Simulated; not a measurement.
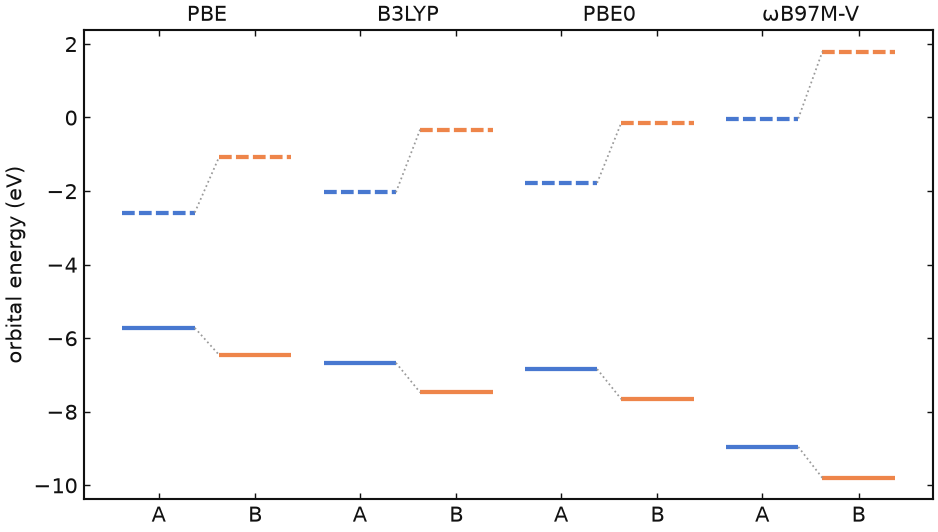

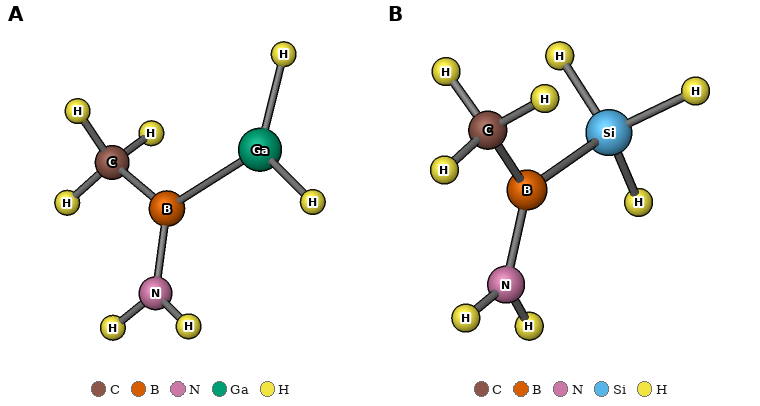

One change: A, CH₇BGaN (SMILES C[B](N)[GaH2]), becomes B, CH₈BNSi (SMILES CB(N)[SiH3]). GaH₂ on B is replaced by SiH₃. HOMO (solid) and LUMO (dashed) computed in def2-TZVPP at PBE0-D4/def2-TZVP geometries, both minima by their frequencies, gas phase. Empty levels above zero depend strongly on the basis.

**What does the change do to HOMO and LUMO?**

PBE: the HOMO falls by 0.73 eV, the LUMO rises by 1.50 eV, and the separation goes from 3.14 to 5.36 eV. B3LYP: the HOMO falls by 0.80 eV, the LUMO rises by 1.71 eV, and the separation goes from 4.64 to 7.15 eV. PBE0: the HOMO falls by 0.82 eV, the LUMO rises by 1.63 eV, and the separation goes from 5.06 to 7.51 eV. ωB97M-V: the HOMO falls by 0.85 eV, the LUMO rises by 1.82 eV, and the separation goes from 8.93 to 11.60 eV.

**Do the functionals agree on the effect?**

They agree on the direction for both levels; the HOMO shift lies between −0.85 and −0.73 eV and the LUMO shift between 1.50 and 1.82 eV, while the separations themselves differ by up to 6.2 eV between functionals.
